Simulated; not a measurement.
# Density of states of amorphous Si at 2.15 g/cm³

Amorphous Si at 2.15 g/cm³. The cell has 80 atoms. It was melted and quenched with a classical force field, then relaxed with the functional used here. Calculated with the PBE functional (a plane-wave cutoff of 420 eV and the Γ point alone). The curves show what each shell contributes.

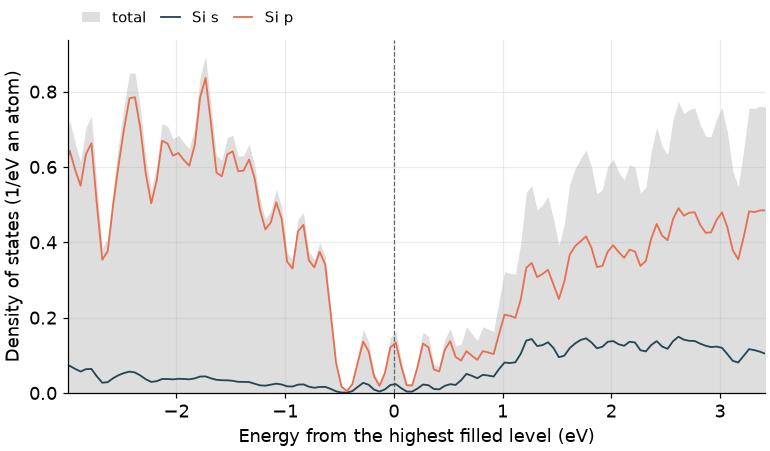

The gap between the highest filled and the lowest empty level is 0.3 eV. Only the Γ point was run; other k-points may narrow this a little. The uppermost 1.5 eV of filled states are almost all Si p. The coloured curves come from projections on atomic orbitals, which miss part of the empty states. Four of the 80 atoms have more or fewer than four neighbours, which can put levels into the gap; larger, better annealed samples have fewer of them, and their measured gaps are wider. Gaps from PBE are as a rule too small. This cell is one sample of the disorder; single levels at the edges of the gap, and with them its width, differ from sample to sample.

Run time: 54 s on 4 threads of Intel Xeon at 2.50GHz (Skylake/Cascade Lake), shared host (SCF and DOS, PBE, Si, 80 atoms, k-mesh 1×1×1, cutoff 420 eV).
